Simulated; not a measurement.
A series of calculations on TaSiH$_{3}$ClF$_{4}$

Part 1: Relaxation

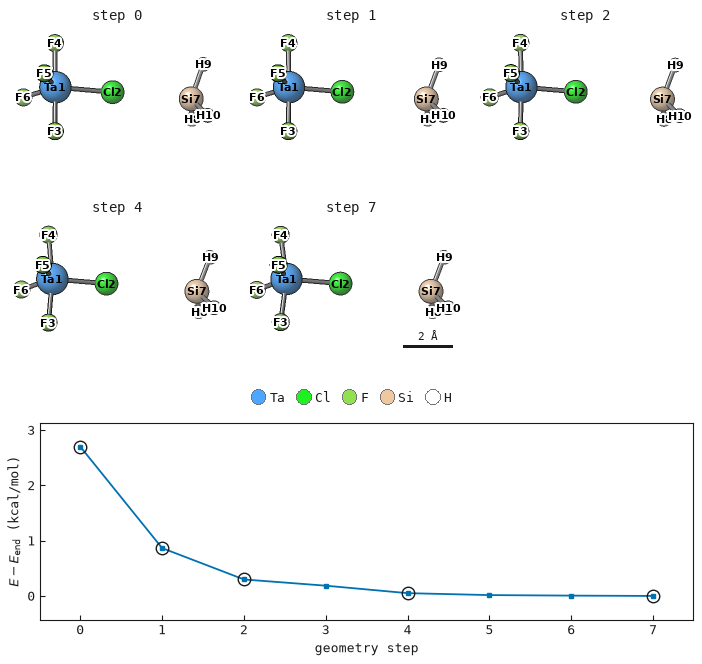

Frames of a relaxation of TaSiH$_{3}$ClF$_{4}$ (multiplicity 2), marked on the history of the run. The picture is a ball-and-stick view, seen at a tilt.

The run was meant to prepare an end point of a later path (reaction) calculation, from a guessed geometry; whether the relaxed structure still is that end point isn't judged here.

Computed with an electronic-structure code, UKS PBE/def2-SVP. (collinear spin; force threshold 0.03 eV/Å; at most 50 steps)

Question: What happens along the run?

Answer: F4 moves most after the best rigid fit: 0.35 Å. By element the largest moves are F 0.35 Å, H 0.28 Å, Cl 0.26 Å, Si 0.25 Å, Ta 0.12 Å. Among the contacts that change: Ta1–Cl2 2.424 → 2.291 Å, Ta1–F5 1.867 → 1.875 Å, Si7–H10 1.509 → 1.504 Å. Among the angles between lasting bonds that change: F3–Ta1–F4 178.8° → 165.1°, F5–Ta1–F6 121.7° → 129.8°, Cl2–Ta1–F3 90.6° → 97.4°. After 7 geometry steps the energy has fallen by 2.70 kcal/mol. The largest force component goes from 1.4 to 0.0027 eV/Å. From step 0 to 1: Cl2 moves most (0.18 Å), energy −1.83 kcal/mol. From step 1 to 2: Si and H atoms move most (0.09 Å), energy −0.57 kcal/mol. From step 2 to 4: F atoms move most (0.16 Å), energy −0.25 kcal/mol. From step 4 to 7: F4 moves most (0.08 Å), energy −0.05 kcal/mol.

```json
{"step": "0", "E − E(0), kcal/mol": "0.00", "largest force component, eV/Å": "1.3587"}
{"step": "1", "E − E(0), kcal/mol": "-1.83", "largest force component, eV/Å": "0.7703"}
{"step": "2", "E − E(0), kcal/mol": "-2.40", "largest force component, eV/Å": "0.0965"}
{"step": "3", "E − E(0), kcal/mol": "-2.51", "largest force component, eV/Å": "0.1043"}
{"step": "4", "E − E(0), kcal/mol": "-2.65", "largest force component, eV/Å": "0.0471"}
{"step": "5", "E − E(0), kcal/mol": "-2.68", "largest force component, eV/Å": "0.0392"}
{"step": "6", "E − E(0), kcal/mol": "-2.69", "largest force component, eV/Å": "0.0419"}
{"step": "7", "E − E(0), kcal/mol": "-2.70", "largest force component, eV/Å": "0.0027"}
```

Limits of the set-up: the start holds two separate molecules, 3.3 Å apart at their closest, whose relative position is a soft coordinate and is computed without a dispersion correction.

Part 2: Relaxation

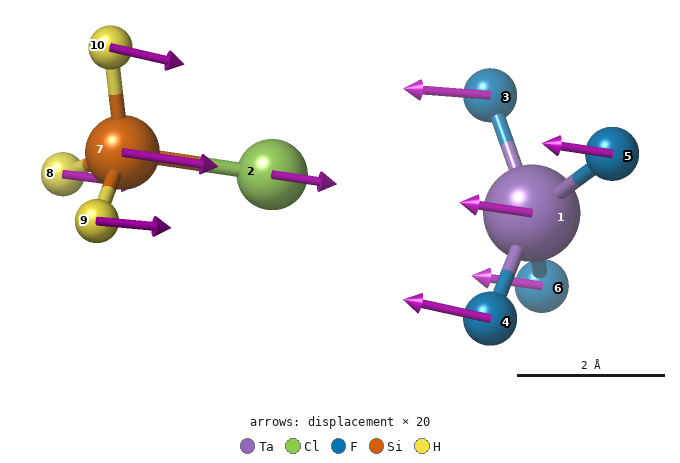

A relaxation of TaSiH3ClF4 (multiplicity 2). The starting structure is drawn; purple arrows show the displacements, 20 times their true length. The two geometries are superimposed by the best rigid fit.

A ball-and-stick model, seen at a tilt.

The run was meant to prepare an end point of a later path (reaction) calculation, from a guessed geometry; whether the relaxed structure still is that end point isn't judged here.

The calculation used UKS PBE/def2-SVP. Set-up: collinear spin; force threshold 0.03 eV/Å; at most 50 steps.

Q: What happened in the run?

A: The atom that moves furthest after the best rigid fit is Si7 (0.068 Å). Largest moves by element: Si 0.068 Å, F 0.062 Å, H 0.054 Å, Ta 0.051 Å, Cl 0.046 Å. Some distances before and after: Ta1–Cl2 3.672 → 3.574 Å, Cl2–Si7 2.118 → 2.096 Å. After 2 geometry steps the energy has fallen by 0.007 eV. The largest force component goes from 0.44 to 0.01 eV/Å.

Limits of the set-up: the start holds two separate molecules, 3.6 Å apart at their closest, whose relative position is a soft coordinate and is computed without a dispersion correction.

Part 3: Path

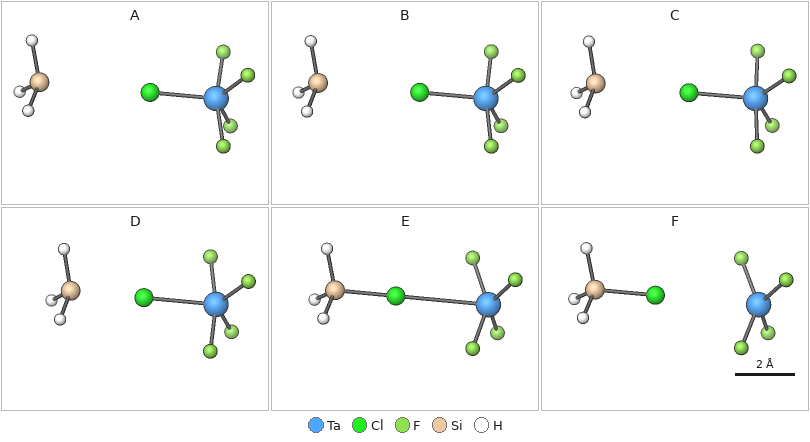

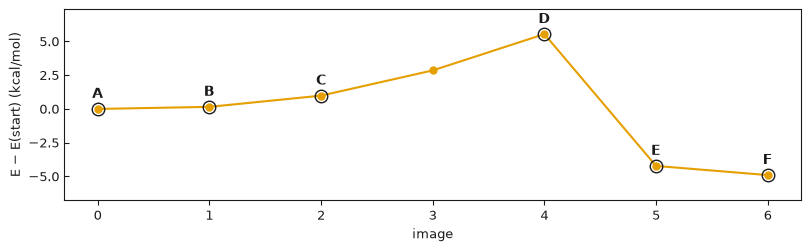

A nudged-elastic-band calculation for TaSiH$_{3}$ClF$_{4}$ (multiplicity 2), made up at the start of TaClF$_{4}$ and SiH₃. Images are numbered from 0 (start) to 6 (end). Frames A to F are images 0, 1, 2, 4, 5, 6. The picture is a ball-and-stick view, seen at a tilt.

These are results of an electronic-structure code, UKS PBE/def2-SVP, not measurements. Settings: 5 movable images; climbing image; force threshold 0.05 eV/Å; iteration limit 60; starting path through a guess of the saddle point.

Question: What happens along the path, and what is the barrier?

Answer: Breaking: Cl–Ta (2.29 → 3.57 Å). Forming: Cl–Si (3.83 → 2.10 Å). The highest point, image 4, lies 5.5 kcal/mol above the start and 10.4 kcal/mol above the end; the end is at −4.9 kcal/mol relative to the start. The band converged in 11 iterations. The largest component of the band force went from 2.3 to 0.05 eV/Å. The climbing image converged on the top of the path. Its vibrational analysis gives 3 imaginary modes over 30i cm⁻¹, so it isn't confirmed as a transition state.

Limits of the set-up: the start holds two separate molecules, 3.8 Å apart at their closest, whose relative position is a soft coordinate and is computed without a dispersion correction.

Cost: 3.3 min on 4 threads of Arm Neoverse V2, on a shared host, peak memory 0.27 GiB.
